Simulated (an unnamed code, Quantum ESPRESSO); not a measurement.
**LiBH4 (F-43m): from the cell to the phonon bands**

Wanted: phonon bands, density of states and zone-centre response of LiBH4 (F-43m).

Calculated with Quantum ESPRESSO 7.5; DFT LDA, scalar-relativistic, plane waves, GBRV ultrasoft pseudopotentials.

### Step 1. Set-up

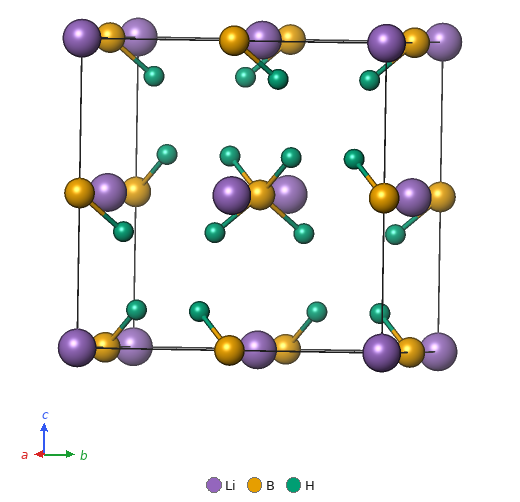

Start, viewed slightly off an axis; lithium purple, boron orange, hydrogen teal. This picture shows the conventional cell, with its axes. Some periodic images of atoms are drawn too.

As a file:

```cif
data_structure
_symmetry_space_group_name_H-M 'P 1'
_symmetry_Int_Tables_number 1
_cell_length_a 4.0380
_cell_length_b 4.0380
_cell_length_c 4.0380
_cell_angle_alpha 60.000
_cell_angle_beta 60.000
_cell_angle_gamma 60.000
_cell_volume 46.56
loop_
_atom_site_label
_atom_site_type_symbol
_atom_site_fract_x
_atom_site_fract_y
_atom_site_fract_z
_atom_site_occupancy
Li1 Li 0.00000 0.00000 0.00000 1
B2 B 0.50000 0.50000 0.50000 1
H3 H 0.37679 0.37679 0.86964 1
H4 H 0.86964 0.37679 0.37679 1
H5 H 0.37679 0.86964 0.37679 1
H6 H 0.37679 0.37679 0.37679 1
```

### Step 2. A first look

A cheap run with smearing and empty bands tells whether the crystal has a gap, which decides between fixed occupations and smearing later on.

probe.in

```
&control
   calculation = 'scf'
   prefix = 'x'
   outdir = './tmp'
   pseudo_dir = './pseudo'
   tprnfor = .true.
   tstress = .true.
   verbosity = 'high'
/
&system
   ibrav = 2
   celldm(1) = 10.79154182
   nat = 6
   ntyp = 3
   ecutwfc = 45.0
   ecutrho = 270.0
   occupations = 'smearing'
   smearing = 'gaussian'
   degauss = 0.01
/
&electrons
   conv_thr = 1.0d-07
   mixing_beta = 0.7
   electron_maxstep = 100
/
ATOMIC_SPECIES
 Li      6.9400  Li.upf
 B      10.8100  B.upf
 H       1.0080  H.upf
ATOMIC_POSITIONS crystal
 Li     0.000000000   0.000000000   0.000000000
 B      0.500000000   0.500000000   0.500000000
 H      0.376786670   0.376786670   0.869639990
 H      0.869639990   0.376786670   0.376786670
 H      0.376786670   0.869639990   0.376786670
 H      0.376786670   0.376786670   0.376786670
K_POINTS automatic
 6 6 6 0 0 0
```

Started as:

```sh
OMP_NUM_THREADS=1 mpirun -n 4 pw.x -nk 4 -in probe.in > probe.out
```

Log:

```text
[banners, grids, parts of the stress and lines that vanish by symmetry left out]
Program PWSCF v.7.5
     bravais-lattice index     =            2
     lattice parameter (alat)  =      10.7915  a.u.
[...]
kinetic-energy cutoff     =      45.0000  Ry
     charge density cutoff     =     270.0000  Ry
     scf convergence threshold =      1.0E-07
[...]
Exchange-correlation=  SLA  PZ   NOGX NOGC
                           (   1   1   0   0   0   0   0)
[...]
24 Sym. Ops. (no inversion) found
[...]
(     0          1          0      )
                  (     0          0          1      )
[...]
(  0.0000000  1.0000000  0.0000000 )
                  (  0.0000000  0.0000000  1.0000000 )
[...]
(     1          0         -1      )
                  (     0          0         -1      )
[...]
number of k points=    16  Gaussian smearing, width (Ry)=  0.0100
[...]
End of self-consistent calculation
[...]
the Fermi energy is     0.3621 ev
!    total energy              =     -25.38603892 Ry
[...]
convergence has been achieved in   7 iterations
[...]
atom    1 type  1   force =     0.00000000    0.00000000   -0.00000000
     atom    2 type  2   force =     0.00000000    0.00000000    0.00000000
     atom    3 type  3   force =    -0.00407480    0.00407480   -0.00407480
     atom    4 type  3   force =    -0.00407480   -0.00407480    0.00407480
     atom    5 type  3   force =     0.00407480    0.00407480    0.00407480
     atom    6 type  3   force =     0.00407480   -0.00407480   -0.00407480
[...]
Total force =     0.014116     Total SCF correction =     0.000038
[...]
total   stress  (Ry/bohr**3)                   (kbar)     P=      -14.92
[...]
XML data file, charge density, pseudopotentials, collected wavefunctions

   JOB DONE.
```

The job ended after 2.1 s (4 MPI ranks of Arm Neoverse V1, shared host).

This step gave:

```
volume per atom   : 7.760 Å³
pressure          : -1.492 GPa
gap on the k-mesh : 5.857 eV
```

A gap of 5.9 eV opens on this mesh, so the crystal is taken as an insulator; the start stands at -1.5 GPa.

### Step 3. Relaxation

Frequencies change by per cents with a per cent of volume, so the structure is first brought to rest at this level of theory.

relax.in, as its differences from probe.in of step 2:

```diff
@@ -1,3 +1,3 @@
 &control
-   calculation = 'scf'
+   calculation = 'vc-relax'
    prefix = 'x'
@@ -7,3 +7,5 @@
    tstress = .true.
-   verbosity = 'high'
+   forc_conv_thr = 2.0d-05
+   etot_conv_thr = 1.0d-07
+   nstep = 40
 /
@@ -16,10 +18,14 @@
    ecutrho = 270.0
-   occupations = 'smearing'
-   smearing = 'gaussian'
-   degauss = 0.01
+   occupations = 'fixed'
+   nbnd = 7
 /
 &electrons
-   conv_thr = 1.0d-07
+   conv_thr = 1.0d-11
    mixing_beta = 0.7
    electron_maxstep = 100
+/
+&ions
+/
+&cell
+   press_conv_thr = 0.1
 /
```

Started as:

```sh
OMP_NUM_THREADS=1 mpirun -n 4 pw.x -nk 4 -in relax.in > relax.out
```

Log:

```text
[banners, grids, parts of the stress and lines that vanish by symmetry left out]
[banner, memory and clock lines left out]
Program PWSCF v.7.5

[...]
kinetic-energy cutoff     =      45.0000  Ry
     charge density cutoff     =     270.0000  Ry
     scf convergence threshold =      1.0E-11
[...]
energy convergence thresh.=      1.0E-07
     force convergence thresh. =      2.0E-05
     press convergence thresh. =      1.0E-01
     Exchange-correlation=  SLA  PZ   NOGX NOGC
                           (   1   1   0   0   0   0   0)
[...]
24 Sym. Ops. (no inversion) found
[...]
number of k points=    16
[...]
End of self-consistent calculation
[...]
highest occupied, lowest unoccupied level (ev):    -1.4220    4.4346
!    total energy              =     -25.38603892 Ry
[...]
convergence has been achieved in  11 iterations
[...]
atom    1 type  1   force =     0.00000000    0.00000000    0.00000000
     atom    2 type  2   force =     0.00000000    0.00000000    0.00000000
     atom    3 type  3   force =    -0.00407835    0.00407835   -0.00407835
     atom    4 type  3   force =    -0.00407835   -0.00407835    0.00407835
     atom    5 type  3   force =     0.00407835    0.00407835    0.00407835
     atom    6 type  3   force =     0.00407835   -0.00407835   -0.00407835
     Total force =     0.014128     Total SCF correction =     0.000000
[...]
total   stress  (Ry/bohr**3)                   (kbar)     P=      -14.94
[...]
number of bfgs steps    =   0
[...]
CELL_PARAMETERS (alat= 10.79154182)
[...]
ATOMIC_POSITIONS (crystal)
Li               0.0000000000        0.0000000000        0.0000000000
B                0.5000000000        0.5000000000        0.5000000000
H                0.3764087492        0.3764087492        0.8707737524
H                0.8707737524        0.3764087492        0.3764087492
[...]
New effective cutoffs (rho, wfc):  270.87   45.20
[...]
End of self-consistent calculation
[...]
highest occupied, lowest unoccupied level (ev):    -1.3717    4.4795
!    total energy              =     -25.38646351 Ry
[...]
convergence has been achieved in   8 iterations
[...]
atom    1 type  1   force =     0.00000000    0.00000000    0.00000000
     atom    2 type  2   force =     0.00000000    0.00000000    0.00000000
     atom    3 type  3   force =    -0.00352717    0.00352717   -0.00352717
     atom    4 type  3   force =    -0.00352717   -0.00352717    0.00352717
     atom    5 type  3   force =     0.00352717    0.00352717    0.00352717
     atom    6 type  3   force =     0.00352717   -0.00352717   -0.00352717
     Total force =     0.012218     Total SCF correction =     0.000001
[...]
total   stress  (Ry/bohr**3)                   (kbar)     P=      -14.47
[...]
number of bfgs steps    =   1
[...]
WARNING: bfgs curvature condition failed, Theta= 0.872
[...]
CELL_PARAMETERS (alat= 10.79154182)
[...]
ATOMIC_POSITIONS (crystal)
[...]
New effective cutoffs (rho, wfc):  272.96   45.55
[...]
End of self-consistent calculation
[...]
highest occupied, lowest unoccupied level (ev):    -1.2973    4.5437
!    total energy              =     -25.38701568 Ry
[...]
convergence has been achieved in   8 iterations
[...]
atom    1 type  1   force =     0.00000000   -0.00000000   -0.00000000
[...]
!    total energy              =     -25.38861953 Ry
[...]
convergence has been achieved in  12 iterations
[...]
Total force =     0.000159     Total SCF correction =     0.000000
[...]
total   stress  (Ry/bohr**3)                   (kbar)     P=        1.02
[...]
number of bfgs steps    =   5
[...]
New effective cutoffs (rho, wfc):  286.34   47.78
[...]
highest occupied, lowest unoccupied level (ev):    -0.8198    4.7966
!    total energy              =     -25.38862292 Ry
[...]
convergence has been achieved in  10 iterations
[...]
Total force =     0.000201     Total SCF correction =     0.000000
[...]
total   stress  (Ry/bohr**3)                   (kbar)     P=        0.11
[...]
number of bfgs steps    =   6
[...]
New effective cutoffs (rho, wfc):  286.35   47.79
[...]
highest occupied, lowest unoccupied level (ev):    -0.8191    4.7965
!    total energy              =     -25.38862296 Ry
[...]
convergence has been achieved in   6 iterations
[...]
Total force =     0.000073     Total SCF correction =     0.000000
[...]
total   stress  (Ry/bohr**3)                   (kbar)     P=        0.05
[...]
number of bfgs steps    =   7
[...]
small trust_radius: resetting bfgs history
[...]
CELL_PARAMETERS (alat= 10.79154182)
[...]
ATOMIC_POSITIONS (crystal)
[...]
New effective cutoffs (rho, wfc):  286.35   47.78
[...]
End of self-consistent calculation
[...]
highest occupied, lowest unoccupied level (ev):    -0.8191    4.7963
!    total energy              =     -25.38862296 Ry
[...]
convergence has been achieved in   6 iterations
[...]
atom    5 type  3   force =     0.00000796    0.00000796    0.00000796
     atom    6 type  3   force =     0.00000796   -0.00000796   -0.00000796
     Total force =     0.000028     Total SCF correction =     0.000000
[...]
total   stress  (Ry/bohr**3)                   (kbar)     P=        0.01
[...]
bfgs converged in   9 scf cycles and   8 bfgs steps
[...]
End of BFGS Geometry Optimization
     Final enthalpy           =     -25.3886229650 Ry
     File ./tmp/x.bfgs deleted, as requested
[...]
CELL_PARAMETERS (alat= 10.79154182)
[...]
ATOMIC_POSITIONS (crystal)
[...]
H                0.3728409621        0.8814771138        0.3728409621
H                0.3728409621        0.3728409621        0.3728409621
[...]
Final scf calculation at the relaxed structure.
[...]
kinetic-energy cutoff     =      45.0000  Ry
     charge density cutoff     =     270.0000  Ry
     scf convergence threshold =      1.0E-13
[...]
press convergence thresh. =      1.0E-01
     Exchange-correlation=  SLA  PZ   NOGX NOGC
                           (   1   1   0   0   0   0   0)
[...]
24 Sym. Ops. (no inversion) found
[...]
number of k points=    16
[...]
c_bands:  1 eigenvalues not converged
     c_bands:  1 eigenvalues not converged
[...]
End of self-consistent calculation
[...]
highest occupied, lowest unoccupied level (ev):    -0.8190    4.7963
!    total energy              =     -25.38858774 Ry
[...]
convergence has been achieved in  14 iterations
[...]
atom    1 type  1   force =     0.00000000    0.00000000    0.00000000
     atom    2 type  2   force =    -0.00000000    0.00000000    0.00000000
     atom    3 type  3   force =    -0.00001277    0.00001277   -0.00001277
     atom    4 type  3   force =    -0.00001277   -0.00001277    0.00001277
     atom    5 type  3   force =     0.00001277    0.00001277    0.00001277
     atom    6 type  3   force =     0.00001277   -0.00001277   -0.00001277
     Total force =     0.000044     Total SCF correction =     0.000000
[...]
total   stress  (Ry/bohr**3)                   (kbar)     P=        0.12
[...]
XML data file, charge density, pseudopotentials, collected wavefunctions
```

Wall time 13 s (4 MPI ranks).

The steps of the relaxation:

| step | energy less that of the first step (eV) | largest force (eV/Å) | pressure (GPa) | volume (Å³) |
| --- | --- | --- | --- | --- |
| 1 | 0.0000 | 0.1816 | -1.49 | 46.56 |
| 2 | -0.0058 | 0.1571 | -1.45 | 46.20 |
| 3 | -0.0133 | 0.1298 | -1.32 | 45.68 |
| 4 | -0.0224 | 0.0983 | -1.06 | 44.89 |
| 5 | -0.0316 | 0.0554 | -0.58 | 43.74 |
| 6 | -0.0351 | 0.0020 | 0.10 | 42.39 |
| 7 | -0.0352 | 0.0026 | 0.01 | 42.51 |
| 8 | -0.0352 | 0.0009 | 0.01 | 42.51 |
| 9 | -0.0352 | 0.0004 | 0.00 | 42.51 |
| 10 | -0.0347 | 0.0006 | 0.01 | 42.51 |

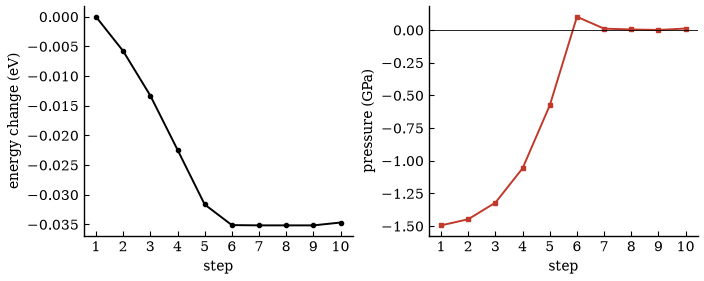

Energy and pressure along the relaxation.

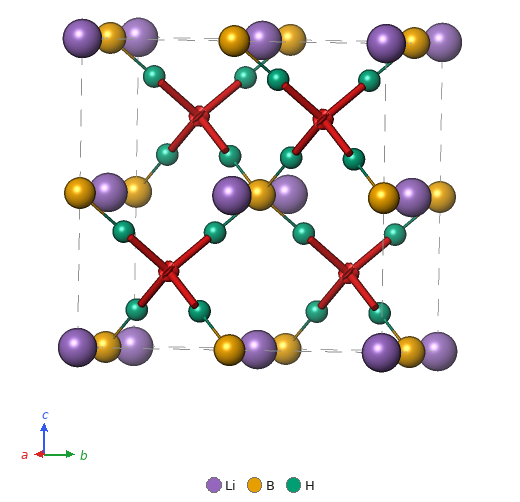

Displacements in the relaxation, exaggerated, measured against the changing cell; the longest in the cell stands for 0.04 Å. Some periodic images of atoms are drawn too.

| conventional cell, symmetrised | before | after | change |
| --- | --- | --- | --- |
| a (Å) | 5.711 | 5.540 | -3.0 % |
| b (Å) | 5.711 | 5.540 | -3.0 % |
| c (Å) | 5.711 | 5.540 | -3.0 % |
| volume (Å³/atom) | 7.76 | 7.09 | -8.7 % |

The atoms that moved most (Å, as changes of fractional coordinates times the final cell):

| atom | dx | dy | dz | length |
| --- | --- | --- | --- | --- |
| H4 | -0.022 | -0.022 | 0.022 | 0.038 |
| H5 | 0.022 | 0.022 | 0.022 | 0.038 |
| H3 | -0.022 | 0.022 | -0.022 | 0.038 |
| H6 | 0.022 | -0.022 | -0.022 | 0.038 |

Final coordinates:

```cif
data_structure
_symmetry_space_group_name_H-M 'P 1'
_symmetry_Int_Tables_number 1
_cell_length_a 3.9174
_cell_length_b 3.9174
_cell_length_c 3.9174
_cell_angle_alpha 60.000
_cell_angle_beta 60.000
_cell_angle_gamma 60.000
_cell_volume 42.51
loop_
_atom_site_label
_atom_site_type_symbol
_atom_site_fract_x
_atom_site_fract_y
_atom_site_fract_z
_atom_site_occupancy
Li1 Li 0.00000 0.00000 0.00000 1
B2 B 0.50000 0.50000 0.50000 1
H3 H 0.37284 0.37284 0.88148 1
H4 H 0.88148 0.37284 0.37284 1
H5 H 0.37284 0.88148 0.37284 1
H6 H 0.37284 0.37284 0.37284 1
```

The last row of the table of steps is pw.x's closing run on a basis chosen anew for the final cell, so its energy can jump.

Numbers from this step:

```yaml
volume_per_atom: 7.085 Å³
pressure: 0.01200 GPa
gap_on_the_k_mesh: 5.615 eV
```

The volume changes by -8.7 % from the cell with which this run began.

### Step 4. Self-consistent run for the response

Perturbation theory inherits every error of the wavefunctions, so the threshold is set near the limit of the arithmetic. With a gap, occupations are fixed, which also allows the response to an electric field.

scf.in

```
&control
   calculation = 'scf'
   prefix = 'x'
   outdir = './tmp'
   pseudo_dir = './pseudo'
   tprnfor = .true.
   tstress = .true.
/
&system
   ibrav = 2
   celldm(1) = 10.46926691
   nat = 6
   ntyp = 3
   ecutwfc = 45.0
   ecutrho = 270.0
   occupations = 'fixed'
   nbnd = 7
/
&electrons
   conv_thr = 1.0d-12
   mixing_beta = 0.7
   electron_maxstep = 100
/
ATOMIC_SPECIES
 Li      6.9400  Li.upf
 B      10.8100  B.upf
 H       1.0080  H.upf
ATOMIC_POSITIONS crystal
 Li     0.000000000   0.000000000   0.000000000
 B      0.500000000   0.500000000   0.500000000
 H      0.372840962   0.372840962   0.881477114
 H      0.881477114   0.372840962   0.372840962
 H      0.372840962   0.881477114   0.372840962
 H      0.372840962   0.372840962   0.372840962
K_POINTS automatic
 8 8 8 0 0 0
```

Started as:

```sh
OMP_NUM_THREADS=1 mpirun -n 4 pw.x -nk 4 -in scf.in > scf.out
```

Log:

```text
[banners, grids, parts of the stress and lines that vanish by symmetry left out]
[banner, memory and clock lines left out]
Program PWSCF v.7.5

[...]
kinetic-energy cutoff     =      45.0000  Ry
     charge density cutoff     =     270.0000  Ry
     scf convergence threshold =      1.0E-12
[...]
Exchange-correlation=  SLA  PZ   NOGX NOGC
                           (   1   1   0   0   0   0   0)
[...]
24 Sym. Ops. (no inversion) found
[...]
number of k points=    29
[...]
End of self-consistent calculation
[...]
highest occupied, lowest unoccupied level (ev):    -0.8192    4.7962
!    total energy              =     -25.38860011 Ry
[...]
convergence has been achieved in  12 iterations
[...]
atom    1 type  1   force =     0.00000000    0.00000000    0.00000000
     atom    2 type  2   force =     0.00000000    0.00000000    0.00000000
     atom    3 type  3   force =    -0.00002093    0.00002093   -0.00002093
     atom    4 type  3   force =    -0.00002093   -0.00002093    0.00002093
     atom    5 type  3   force =     0.00002093    0.00002093    0.00002093
     atom    6 type  3   force =     0.00002093   -0.00002093   -0.00002093
     Total force =     0.000073     Total SCF correction =     0.000000
[...]
total   stress  (Ry/bohr**3)                   (kbar)     P=        0.11
[...]
XML data file, charge density, pseudopotentials, collected wavefunctions
```

The job ended after 2.6 s (4 MPI ranks).

This step gave:

```yaml
pressure: 0.01100 GPa
```

The cell stands at 0.011 GPa, close enough for phonons.

(Part 1 of 4 ends here.)

[Host names and launcher messages were left out of these logs when they were recorded.]

[Logs are printed without paths, hosts, clocks, repeated set-up lines and the standing remarks that a program may print on its own settings, such as how far it seeks lower states.]

[Hosts, paths, dates, database ids (printed as entryN), source tags and the programs' standing remarks are cut or masked in the printed files.]
